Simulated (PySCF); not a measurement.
**SiN (doublet): density, localisation and related maps**

```csv
atom,x (Å),y (Å),z (Å)
Si,0.0000,0.0000,-0.5264
N,0.0000,0.0000,1.0516
```

Level of theory: PBE0/def2-SVPD, non-relativistic Hamiltonian with scalar-relativistic core potentials where named, at a bond length of 1.578 Å in PySCF 2.14.0.

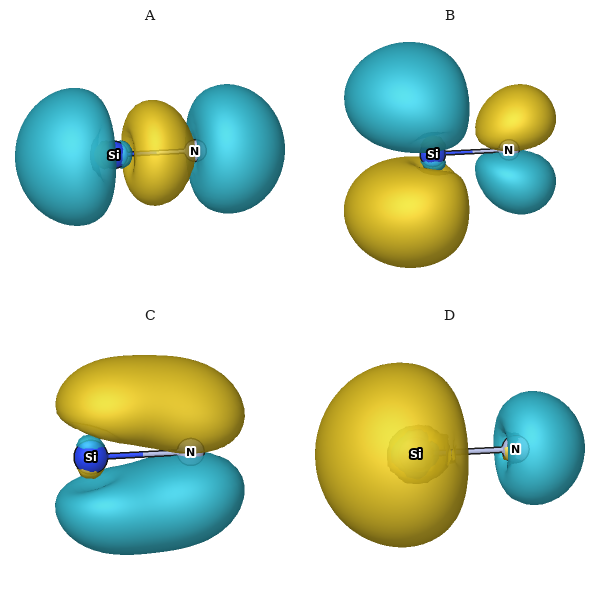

Figure 1. Four frontier β-spin orbitals, each drawn at the value that holds 80 % of its norm (yellow and cyan are the two phases), in no order; of a degenerate pair one member is drawn.

### Label each orbital by symmetry, say whether it is occupied, and order them by energy.

Orbital D: σ, occupied in this spin, −10.55 eV; mainly on Si (80 %).
Orbital C: π, occupied in this spin, −7.90 eV; bonding, with no node between the atoms.
Orbital A: σ, empty in this spin, −4.67 eV; shared between the atoms (Si 35 %, N 65 %).
Orbital B: π, empty in this spin, −1.46 eV; mainly on Si (75 %).

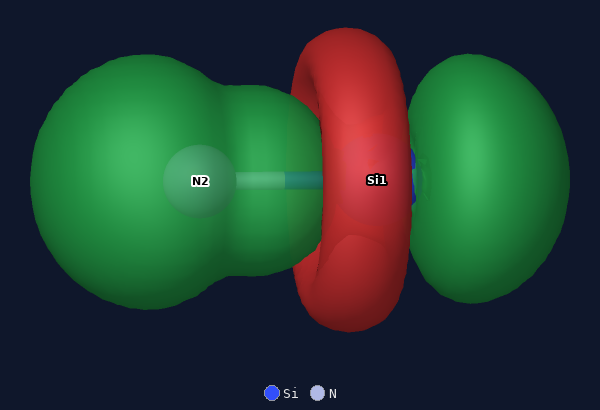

Figure 2. Isosurfaces of the spin density (α minus β) at +0.015 (green) and −0.015 e/Å³ (red), seen from one side.

### Where is the unpaired spin?

The unpaired spin (1 electron) lies mostly on N2 (about 0.9) and Si1 (about 0.1), in electrons by Hirshfeld's partition.

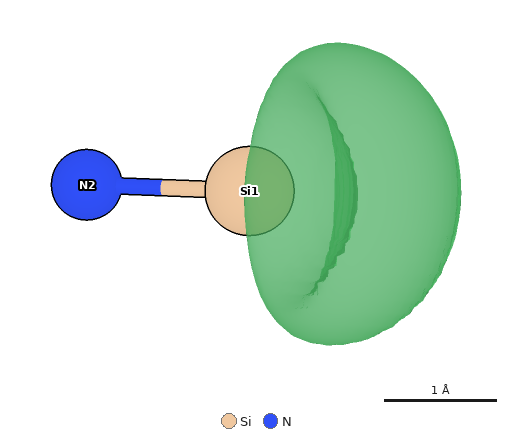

Figure 3. Isosurface of the ELF at 0.9 (green), seen from one side. Core shells and regions of very low density are left out.

### What do the ELF domains correspond to?

At this value the surface marks out one lobe on Si, pointing away from the bonds (non-bonding electrons).


Si–N (1.58 Å): the ELF peaks at about 0.80 in the valence shell of N, 0.6 Å from its nucleus, and is about 0.45 at the midpoint.

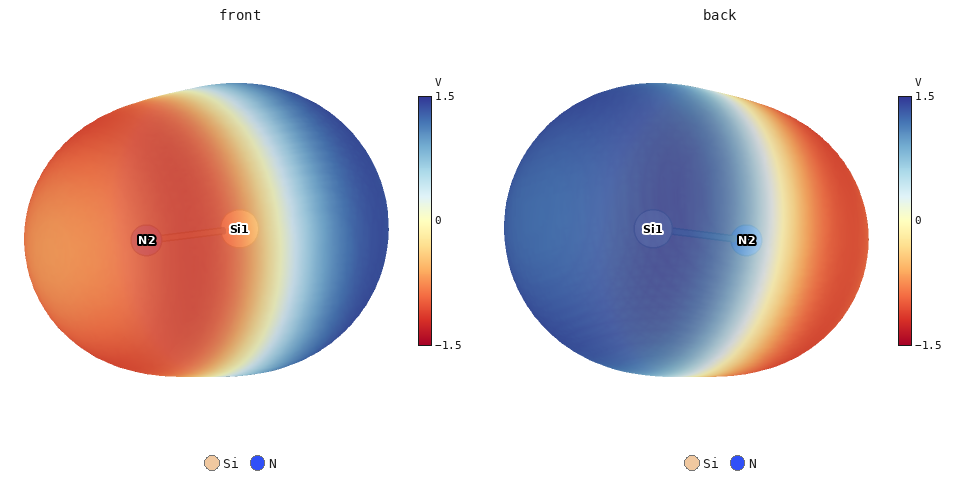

Figure 4. The electrostatic potential painted on the density surface at 0.002 e/bohr³, seen from the front and from behind; red is negative and blue positive.

### Describe the electrostatic potential map.

The most negative region (about −1.1 V) lies over N2, the most positive (about +1.4 V) over Si1. N2 is a likely acceptor of a hydrogen bond.
